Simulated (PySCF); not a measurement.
**Ways to converge the SCF of LiCd**

Aim: find out which solver settings change the answer for LiCd.

Program: PySCF 2.14.0. Level of theory: method and basis as typed in the scripts. These are calculated values, not measurements.

6 further runs of the same task are left out: 6 that didn't finish.

**1. Starting geometry**

LiCd: 2 atoms, charge 0, spin multiplicity 2.

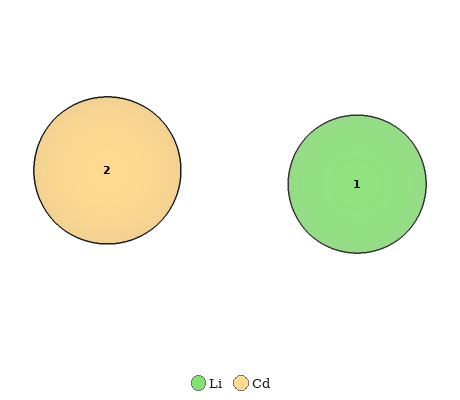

The starting geometry (lithium green, cadmium orange); atoms are numbered from 1 in the order of the file.

**2. The run that the others are compared with**

The input, input.py:

```python
from pyscf import gto, scf
from pyscf.prop.polarizability import uhf as pol

mol = gto.M(
    atom='Li 0 0 0; Cd 0 0 2.685',
    basis='def2-tzvp',
    ecp={'Cd': 'def2-tzvp'},
    charge=0,
    spin=1,
    verbose=4,
)
mf = scf.UHF(mol)
mf.kernel()
print('polarizability (a.u.)')
print(pol.Polarizability(mf).polarizability().round(4))
mf.dip_moment()
print('orbital energies (hartree):', [e[max(0, n-3):n+3].round(4) for e, n in zip(mf.mo_energy, mol.nelec)])
```

Launch:

```bash
> OMP_NUM_THREADS=1 python input.py
```

The log of this run is left out.

Base result: E(SCF) = -174.308304 Eh, 14 cycles, ⟨S²⟩ = 0.806, μ = 0.20 D, α(xx, yy, zz) = 149.1, 149.1, 454.6 bohr³.

The bond length is a typed value, not an optimised one.

**3. Damping 0.2**

Edit 1 changes damping: none → 0.2.

input.py: that of step 2 with these lines changed.

```diff
@@ -12,2 +12,4 @@
 mf = scf.UHF(mol)
+mf.damp = 0.2
+mf.diis_start_cycle = 8
 mf.kernel()
```

Launch:

```bash
> OMP_NUM_THREADS=1 python input.py
```

The program printed:

```text
PySCF version 2.14.0

[INPUT] verbose = 4
[INPUT] num. atoms = 2
[INPUT] num. electrons = 23
[INPUT] charge = 0
[INPUT] spin (= nelec alpha-beta = 2S) = 1
[INPUT] symmetry False subgroup None
[INPUT] Mole.unit = angstrom
[INPUT] Symbol           X                Y                Z      unit          X                Y                Z       unit  Magmom
[INPUT]  1 Li     0.000000000000   0.000000000000   0.000000000000 AA    0.000000000000   0.000000000000   0.000000000000 Bohr   0.0
[INPUT]  2 Cd     0.000000000000   0.000000000000   2.685000000000 AA    0.000000000000   0.000000000000   5.073914644457 Bohr   0.0

nuclear repulsion = 11.825189070838
number of shells = 22
number of NR pGTOs = 85
number of NR cGTOs = 54
basis = def2-tzvp
ecp = {'Cd': 'def2-tzvp'}

******** <class 'pyscf.scf.uhf.UHF'> ********
method = UHF
initial guess = minao
damping factor = 0.2
level_shift factor = 0
DIIS = <class 'pyscf.scf.diis.CDIIS'>
diis_start_cycle = 8
diis_space = 8
diis_damp = 0
SCF conv_tol = 1e-09
SCF conv_tol_grad = None
SCF max_cycles = 50
direct_scf = True
direct_scf_tol = 1e-13
number electrons alpha = 12  beta = 11
Set gradient conv threshold to 3.16228e-05
init E= -161.544627298722
[... the frontier-level lines of each cycle are left out ...]

cycle= 1 E= -173.427034796483  delta_E= -11.9  |g|= 1.77  |ddm|=  3.8
cycle= 2 E= -174.217458084331  delta_E= -0.79  |g|= 0.628  |ddm|=  2.3
cycle= 3 E= -174.292641452731  delta_E= -0.0752  |g|= 0.198  |ddm|= 0.438
cycle= 4 E= -174.303673358803  delta_E= -0.011  |g|= 0.069  |ddm|= 0.235
cycle= 5 E= -174.305868494564  delta_E= -0.0022  |g|= 0.0261  |ddm|= 0.0679
cycle= 6 E= -174.306745896203  delta_E= -0.000877  |g|= 0.0132  |ddm|= 0.0452
cycle= 7 E= -174.307259909859  delta_E= -0.000514  |g|= 0.00953  |ddm|= 0.0338
cycle= 8 E= -174.30766827193  delta_E= -0.000408  |g|= 0.00717  |ddm|= 0.0352
cycle= 9 E= -174.307914141744  delta_E= -0.000246  |g|= 0.00552  |ddm|= 0.029
cycle= 10 E= -174.308163098257  delta_E= -0.000249  |g|= 0.00364  |ddm|= 0.0431
cycle= 11 E= -174.308294871802  delta_E= -0.000132  |g|= 0.000839  |ddm|= 0.0553
cycle= 12 E= -174.30830132267  delta_E= -6.45e-06  |g|= 0.000476  |ddm|= 0.011
cycle= 13 E= -174.308302730794  delta_E= -1.41e-06  |g|= 0.000339  |ddm|= 0.00376
cycle= 14 E= -174.308303767686  delta_E= -1.04e-06  |g|= 0.00021  |ddm|= 0.00372
cycle= 15 E= -174.308304185131  delta_E= -4.17e-07  |g|= 9.81e-05  |ddm|= 0.00278
cycle= 16 E= -174.308304281378  delta_E= -9.62e-08  |g|= 2.38e-05  |ddm|= 0.00174
cycle= 17 E= -174.308304285501  delta_E= -4.12e-09  |g|= 3.37e-06  |ddm|= 0.000385
cycle= 18 E= -174.308304285537  delta_E= -3.56e-11  |g|= 1.02e-06  |ddm|= 2.5e-05
Extra cycle  E= -174.308304285539  delta_E= -1.96e-12  |g|= 4.92e-07  |ddm|= 4.86e-06
converged SCF energy = -174.308304285539  <S^2> = 0.80578841  2S+1 = 2.0550313
polarizability (a.u.)
Isotropic polarizability 250.969521994
Polarizability anisotropy 305.468269043
[[149.1468   0.      -0.    ]
 [  0.     149.1468   0.    ]
 [ -0.       0.     454.615 ]]
Dipole moment(X, Y, Z, Debye): -0.00000,  0.00000,  0.19996
orbital energies (hartree): [array([-0.7335, -0.3205, -0.174 ,  0.0293,  0.0296,  0.0296]), array([-0.7329, -0.7329, -0.3049,  0.0296,  0.0442,  0.0442])]
```

It took 1.1 s on 1 thread of AMD EPYC 9R14, shared host.

Outcome: E(SCF) = -174.308304 Eh (no change), 18 cycles, ⟨S²⟩ = 0.806, μ = 0.20 D, α(xx, yy, zz) = 149.1, 149.1, 454.6 bohr³.

The script also starts DIIS later, which adds to the count of cycles.

**4. DIIS space 2**

Edit 2 changes DIIS space: default → 2.

input.py: that of step 2 with these lines changed.

```diff
@@ -12,2 +12,3 @@
 mf = scf.UHF(mol)
+mf.diis_space = 2
 mf.kernel()
```

Launch:

```bash
> OMP_NUM_THREADS=1 python input.py
```

The program printed (excerpt; [...] marks lines left out):

```text
[... 23 set-up lines left out, the same as in an earlier log ...]
damping factor = 0
[... 2 set-up lines left out, the same as in an earlier log ...]
diis_start_cycle = 1
diis_space = 2
[... 8 set-up lines left out, the same as in an earlier log ...]
init E= -161.544627298722
[... the frontier-level lines of each cycle are left out ...]

cycle= 1 E= -173.427034796483  delta_E= -11.9  |g|= 1.77  |ddm|=  3.8
cycle= 2 E= -173.726435573623  delta_E= -0.299  |g|= 1.51  |ddm|= 2.83
cycle= 3 E= -174.29776682441  delta_E= -0.571  |g|= 0.0662  |ddm|= 0.975
cycle= 4 E= -174.304171578221  delta_E= -0.0064  |g|= 0.0251  |ddm|= 0.204
cycle= 5 E= -174.30621149537  delta_E= -0.00204  |g|= 0.0156  |ddm|= 0.0856
cycle= 6 E= -174.307191025009  delta_E= -0.00098  |g|= 0.0108  |ddm|= 0.0589
cycle= 7 E= -174.307600598396  delta_E= -0.00041  |g|= 0.00791  |ddm|= 0.0347
cycle= 8 E= -174.307880700921  delta_E= -0.00028  |g|= 0.00596  |ddm|= 0.031
cycle= 9 E= -174.308079723115  delta_E= -0.000199  |g|= 0.00437  |ddm|= 0.0306
cycle= 10 E= -174.308183137247  delta_E= -0.000103  |g|= 0.00323  |ddm|= 0.0221
[... 14 lines of further cycles left out ...]
cycle= 25 E= -174.308304200168  delta_E= -4.57e-08  |g|= 7.04e-05  |ddm|= 0.000473
cycle= 26 E= -174.308304235414  delta_E= -3.52e-08  |g|= 5.48e-05  |ddm|= 0.000463
cycle= 27 E= -174.30830425538  delta_E= -2e-08  |g|= 4.35e-05  |ddm|= 0.000344
cycle= 28 E= -174.308304264649  delta_E= -9.27e-09  |g|= 3.48e-05  |ddm|= 0.000198
cycle= 29 E= -174.308304271503  delta_E= -6.85e-09  |g|= 2.85e-05  |ddm|= 0.000179
cycle= 30 E= -174.30830427694  delta_E= -5.44e-09  |g|= 2.25e-05  |ddm|= 0.000176
cycle= 31 E= -174.308304280482  delta_E= -3.54e-09  |g|= 1.79e-05  |ddm|= 0.000149
cycle= 32 E= -174.308304282101  delta_E= -1.62e-09  |g|= 1.43e-05  |ddm|= 8.54e-05
cycle= 33 E= -174.308304283184  delta_E= -1.08e-09  |g|= 1.18e-05  |ddm|= 6.94e-05
cycle= 34 E= -174.308304284031  delta_E= -8.47e-10  |g|= 9.45e-06  |ddm|= 6.64e-05
Extra cycle  E= -174.308304284504  delta_E= -4.73e-10  |g|= 7.8e-06  |ddm|= 4.58e-05
converged SCF energy = -174.308304284504  <S^2> = 0.8058156  2S+1 = 2.0550578
polarizability (a.u.)
Isotropic polarizability 250.962630171
Polarizability anisotropy 305.475010856
[[149.1376   0.      -0.    ]
 [  0.     149.1376  -0.    ]
 [ -0.      -0.     454.6126]]
Dipole moment(X, Y, Z, Debye): -0.00000,  0.00000,  0.19819
orbital energies (hartree): [array([-0.7334, -0.3204, -0.174 ,  0.0293,  0.0296,  0.0296]), array([-0.7328, -0.7328, -0.3049,  0.0296,  0.0442,  0.0442])]
```

It took 1.3 s on 1 thread of AMD EPYC 9R14, shared host.

Result: E(SCF) = -174.308304 Eh (no change), 34 cycles, ⟨S²⟩ = 0.806, μ = 0.20 D, α(xx, yy, zz) = 149.1, 149.1, 454.6 bohr³.

**5. Second-order solver on**

Edit 3 changes second-order solver: off → on.

input.py: that of step 2 with these lines changed.

```diff
@@ -12,2 +12,3 @@
 mf = scf.UHF(mol)
+mf = mf.newton()
 mf.kernel()
```

Launch:

```bash
> OMP_NUM_THREADS=1 python input.py
```

The program printed:

```text
[... 20 set-up lines left out, the same as in an earlier log ...]
******** <class 'pyscf.soscf.newton_ah.SecondOrderUHF'> ********
method = SecondOrderUHF
[... 13 set-up lines left out, the same as in an earlier log ...]
******** <class 'pyscf.scf.uhf.UHF'> Newton solver flags ********
SCF tol = 1e-09
conv_tol_grad = None
max. SCF cycles = 50
[... 2 set-up lines left out, the same as in an earlier log ...]
max_cycle_inner = 12
max_stepsize = 0.05
ah_start_tol = 1e+09
ah_level_shift = 0
ah_conv_tol = 1e-12
ah_lindep = 1e-14
ah_start_cycle = 1
ah_max_cycle = 40
ah_grad_trust_region = 2.5
kf_interval = 4
kf_trust_region = 5
canonicalization = True
Set conv_tol_grad to 3.16228e-05
[... the frontier-level lines of each cycle are left out ...]
[... 1 set-up line left out, the same as in an earlier log ...]
[... 1 set-up line left out, the same as in an earlier log ...]
Initial guess E= -173.427034796483  |g|= 1.77401
macro= 0  E= -174.264373526987  delta_E= -0.837339  |g|= 0.681992  3 KF 15 JK
macro= 1  E= -174.306690684525  delta_E= -0.0423172  |g|= 0.19232  3 KF 18 JK
macro= 2  E= -174.308304285447  delta_E= -0.0016136  |g|= 5.93923e-05  4 KF 18 JK
macro= 3  E= -174.308304285447  delta_E= -3.69482e-13  |g|= 6.75609e-06  1 KF 2 JK
Canonicalize SCF orbitals
macro X = 4  E=-174.308304285447  |g|= 6.75609e-06  total 12 KF 58 JK
converged SCF energy = -174.308304285447  <S^2> = 0.80577304  2S+1 = 2.0550163
polarizability (a.u.)
Isotropic polarizability 250.975225796
Polarizability anisotropy 305.492303614
[[149.1445   0.       0.    ]
 [  0.     149.1445  -0.    ]
 [  0.      -0.     454.6368]]
Dipole moment(X, Y, Z, Debye): -0.00000, -0.00000,  0.19966
orbital energies (hartree): [array([-0.7335, -0.3205, -0.174 ,  0.0293,  0.0296,  0.0296]), array([-0.7329, -0.7329, -0.3049,  0.0296,  0.0442,  0.0442])]
```

It took 1.4 s on 1 thread of AMD EPYC 9R14, shared host.

Outcome: E(SCF) = -174.308304 Eh (no change), 4 macro-iterations, ⟨S²⟩ = 0.806, μ = 0.20 D, α(xx, yy, zz) = 149.1, 149.1, 454.6 bohr³.

**6. Convergence threshold 1e-07 hartree**

Edit 4 changes convergence threshold: default → 1e-07 hartree.

input.py: that of step 2 with these lines changed.

```diff
@@ -12,2 +12,3 @@
 mf = scf.UHF(mol)
+mf.conv_tol = 1e-07
 mf.kernel()
```

Launch:

```bash
> OMP_NUM_THREADS=1 python input.py
```

The program printed:

```text
[... 29 set-up lines left out, the same as in an earlier log ...]
SCF conv_tol = 1e-07
[... 5 set-up lines left out, the same as in an earlier log ...]
Set gradient conv threshold to 0.000316228
init E= -161.544627298722
[... the frontier-level lines of each cycle are left out ...]

cycle= 1 E= -173.427034796483  delta_E= -11.9  |g|= 1.77  |ddm|=  3.8
cycle= 2 E= -173.726435573623  delta_E= -0.299  |g|= 1.51  |ddm|= 2.83
cycle= 3 E= -174.29776682441  delta_E= -0.571  |g|= 0.0662  |ddm|= 0.975
cycle= 4 E= -174.304470230948  delta_E= -0.0067  |g|= 0.0241  |ddm|= 0.219
cycle= 5 E= -174.306394073996  delta_E= -0.00192  |g|= 0.014  |ddm|= 0.0845
cycle= 6 E= -174.307412627857  delta_E= -0.00102  |g|= 0.00875  |ddm|= 0.067
cycle= 7 E= -174.30810233831  delta_E= -0.00069  |g|= 0.00384  |ddm|= 0.0856
cycle= 8 E= -174.308273173416  delta_E= -0.000171  |g|= 0.00148  |ddm|= 0.0559
cycle= 9 E= -174.308297469388  delta_E= -2.43e-05  |g|= 0.0007  |ddm|= 0.0229
cycle= 10 E= -174.308301626055  delta_E= -4.16e-06  |g|= 0.000422  |ddm|= 0.00751
cycle= 11 E= -174.308303779534  delta_E= -2.15e-06  |g|= 0.000193  |ddm|= 0.00657
cycle= 12 E= -174.308304267112  delta_E= -4.88e-07  |g|= 6.09e-05  |ddm|= 0.00407
cycle= 13 E= -174.308304284478  delta_E= -1.74e-08  |g|= 1.82e-05  |ddm|= 0.000548
Extra cycle  E= -174.308304284915  delta_E= -4.37e-10  |g|= 1.14e-05  |ddm|= 4.72e-05
converged SCF energy = -174.308304284915  <S^2> = 0.80581307  2S+1 = 2.0550553
polarizability (a.u.)
Isotropic polarizability 250.96904513
Polarizability anisotropy 305.476771425
[[149.1435  -0.      -0.    ]
 [ -0.     149.1435   0.    ]
 [ -0.       0.     454.6202]]
Dipole moment(X, Y, Z, Debye):  0.00000, -0.00000,  0.19902
orbital energies (hartree): [array([-0.7335, -0.3205, -0.174 ,  0.0293,  0.0296,  0.0296]), array([-0.7329, -0.7329, -0.3049,  0.0296,  0.0442,  0.0442])]
```

Wall time 1 s (1 thread of AMD EPYC 9R14, shared host).

Outcome: E(SCF) = -174.308304 Eh (no change), 13 cycles, ⟨S²⟩ = 0.806, μ = 0.20 D, α(xx, yy, zz) = 149.1, 149.1, 454.6 bohr³.

**7. DIIS space 12**

Edit 5 changes DIIS space: default → 12.

input.py: that of step 2 with these lines changed.

```diff
@@ -12,2 +12,3 @@
 mf = scf.UHF(mol)
+mf.diis_space = 12
 mf.kernel()
```

Launch:

```bash
> OMP_NUM_THREADS=1 python input.py
```

The program printed:

```text
[... 27 set-up lines left out, the same as in an earlier log ...]
diis_space = 12
[... 8 set-up lines left out, the same as in an earlier log ...]
init E= -161.544627298722
[... the frontier-level lines of each cycle are left out ...]

cycle= 1 E= -173.427034796483  delta_E= -11.9  |g|= 1.77  |ddm|=  3.8
cycle= 2 E= -173.726435573623  delta_E= -0.299  |g|= 1.51  |ddm|= 2.83
cycle= 3 E= -174.29776682441  delta_E= -0.571  |g|= 0.0662  |ddm|= 0.975
cycle= 4 E= -174.304470230948  delta_E= -0.0067  |g|= 0.0241  |ddm|= 0.219
cycle= 5 E= -174.306394073996  delta_E= -0.00192  |g|= 0.014  |ddm|= 0.0845
cycle= 6 E= -174.307412627857  delta_E= -0.00102  |g|= 0.00875  |ddm|= 0.067
cycle= 7 E= -174.30810233831  delta_E= -0.00069  |g|= 0.00384  |ddm|= 0.0856
cycle= 8 E= -174.308273173416  delta_E= -0.000171  |g|= 0.00148  |ddm|= 0.0559
cycle= 9 E= -174.308297469388  delta_E= -2.43e-05  |g|= 0.0007  |ddm|= 0.0229
cycle= 10 E= -174.308301716739  delta_E= -4.25e-06  |g|= 0.000414  |ddm|= 0.00773
cycle= 11 E= -174.308303777098  delta_E= -2.06e-06  |g|= 0.000194  |ddm|= 0.00632
cycle= 12 E= -174.308304267127  delta_E= -4.9e-07  |g|= 5.84e-05  |ddm|= 0.00405
cycle= 13 E= -174.30830428515  delta_E= -1.8e-08  |g|= 1.07e-05  |ddm|= 0.000652
cycle= 14 E= -174.308304285531  delta_E= -3.81e-10  |g|= 1.73e-06  |ddm|= 0.000108
Extra cycle  E= -174.308304285537  delta_E= -6.11e-12  |g|= 8.29e-07  |ddm|= 8.91e-06
converged SCF energy = -174.308304285537  <S^2> = 0.80578799  2S+1 = 2.0550309
polarizability (a.u.)
Isotropic polarizability 250.970224176
Polarizability anisotropy 305.468528911
[[149.1474  -0.      -0.    ]
 [ -0.     149.1474   0.    ]
 [ -0.       0.     454.6159]]
Dipole moment(X, Y, Z, Debye): -0.00000,  0.00000,  0.20005
orbital energies (hartree): [array([-0.7335, -0.3205, -0.174 ,  0.0293,  0.0296,  0.0296]), array([-0.7329, -0.7329, -0.3049,  0.0296,  0.0442,  0.0442])]
```

Wall time 1 s (1 thread of AMD EPYC 9R14, shared host).

Outcome: E(SCF) = -174.308304 Eh (no change), 14 cycles, ⟨S²⟩ = 0.806, μ = 0.20 D, α(xx, yy, zz) = 149.1, 149.1, 454.6 bohr³.

**8. Damping 0.95**

Edit 6 changes damping: none → 0.95.

input.py: that of step 2 with these lines changed.

```diff
@@ -12,2 +12,4 @@
 mf = scf.UHF(mol)
+mf.damp = 0.95
+mf.diis_start_cycle = 8
 mf.kernel()
```

Launch:

```bash
> OMP_NUM_THREADS=1 python input.py
```

The program printed:

```text
[... 23 set-up lines left out, the same as in an earlier log ...]
damping factor = 0.95
[... 12 set-up lines left out, the same as in an earlier log ...]
init E= -161.544627298722
[... the frontier-level lines of each cycle are left out ...]

cycle= 1 E= -173.427034796483  delta_E= -11.9  |g|= 1.77  |ddm|=  3.8
cycle= 2 E= -173.537995021029  delta_E= -0.111  |g|= 1.65  |ddm|= 0.166
cycle= 3 E= -173.635508132174  delta_E= -0.0975  |g|= 1.54  |ddm|= 0.152
cycle= 4 E= -173.721102665376  delta_E= -0.0856  |g|= 1.43  |ddm|= 0.139
cycle= 5 E= -173.796147304542  delta_E= -0.075  |g|= 1.33  |ddm|= 0.128
cycle= 6 E= -173.861865852856  delta_E= -0.0657  |g|= 1.23  |ddm|= 0.118
cycle= 7 E= -173.919351078286  delta_E= -0.0575  |g|= 1.14  |ddm|= 0.11
cycle= 8 E= -174.121197999441  delta_E= -0.202  |g|= 0.881  |ddm|= 1.87
cycle= 9 E= -174.230380093309  delta_E= -0.109  |g|= 0.577  |ddm|= 0.871
cycle= 10 E= -174.304984581217  delta_E= -0.0746  |g|= 0.0242  |ddm|= 0.395
cycle= 11 E= -174.306617321025  delta_E= -0.00163  |g|= 0.012  |ddm|= 0.0785
cycle= 12 E= -174.307751918524  delta_E= -0.00113  |g|= 0.00657  |ddm|= 0.085
cycle= 13 E= -174.308238475761  delta_E= -0.000487  |g|= 0.00208  |ddm|= 0.0909
cycle= 14 E= -174.308287917725  delta_E= -4.94e-05  |g|= 0.00103  |ddm|= 0.0309
cycle= 15 E= -174.308299770865  delta_E= -1.19e-05  |g|= 0.000557  |ddm|= 0.0153
cycle= 16 E= -174.308303106116  delta_E= -3.34e-06  |g|= 0.0003  |ddm|= 0.00746
cycle= 17 E= -174.30830410099  delta_E= -9.95e-07  |g|= 0.000148  |ddm|= 0.00453
cycle= 18 E= -174.30830425685  delta_E= -1.56e-07  |g|= 5.78e-05  |ddm|= 0.00172
cycle= 19 E= -174.308304285041  delta_E= -2.82e-08  |g|= 1.1e-05  |ddm|= 0.000921
cycle= 20 E= -174.308304285508  delta_E= -4.66e-10  |g|= 3.94e-06  |ddm|= 0.000117
Extra cycle  E= -174.308304285529  delta_E= -2.18e-11  |g|= 2e-06  |ddm|= 1.49e-05
converged SCF energy = -174.308304285529  <S^2> = 0.80578834  2S+1 = 2.0550312
polarizability (a.u.)
Isotropic polarizability 250.97158814
Polarizability anisotropy 305.471906207
[[149.1476   0.      -0.    ]
 [  0.     149.1476  -0.    ]
 [ -0.      -0.     454.6195]]
Dipole moment(X, Y, Z, Debye):  0.00000, -0.00000,  0.20009
orbital energies (hartree): [array([-0.7335, -0.3205, -0.174 ,  0.0293,  0.0296,  0.0296]), array([-0.7329, -0.7329, -0.3049,  0.0296,  0.0442,  0.0442])]
```

Wall time 1.2 s (1 thread of AMD EPYC 9R14, shared host).

Outcome: E(SCF) = -174.308304 Eh (no change), 20 cycles, ⟨S²⟩ = 0.806, μ = 0.20 D, α(xx, yy, zz) = 149.1, 149.1, 454.6 bohr³.

The script also starts DIIS later, which adds to the count of cycles.

**9. Comparison**

| run | E(SCF) (hartree) | from base (eV) | cycles | gap, α spin (eV) | SCF dipole (D) |
| --- | --- | --- | --- | --- | --- |
| base | -174.308304 | 0 | 14 | 5.53 | 0.20 |
| damping 0.2 | -174.308304 | 0.0000 | 18 | 5.53 | 0.20 |
| DIIS space 2 | -174.308304 | 0.0000 | 34 | 5.53 | 0.20 |
| second-order solver on | -174.308304 | 0.0000 | 4 macro | 5.53 | 0.20 |
| convergence threshold 1e-07 hartree | -174.308304 | 0.0000 | 13 | 5.53 | 0.20 |
| DIIS space 12 | -174.308304 | 0.0000 | 14 | 5.53 | 0.20 |
| damping 0.95 | -174.308304 | 0.0000 | 20 | 5.53 | 0.20 |

Wall time on 1 thread of AMD EPYC 9R14, shared host, start-up included: base 1.1 s; damping 0.2 1.1 s; DIIS space 2 1.3 s; second-order solver on 1.4 s; convergence threshold 1e-07 hartree 1 s; DIIS space 12 1 s; damping 0.95 1.2 s.

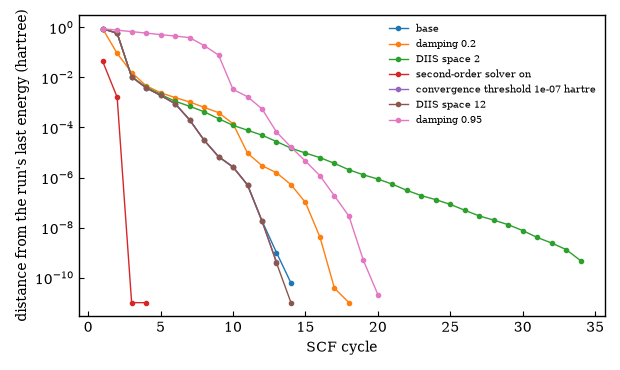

How each run approaches its own final energy.

In words: No change of the SCF energy comes from damping 0.2 or DIIS space 2 or second-order solver on or convergence threshold 1e-07 hartree or DIIS space 12 or damping 0.95. The base needs 14 cycles and the run with DIIS space 2 needs 34.
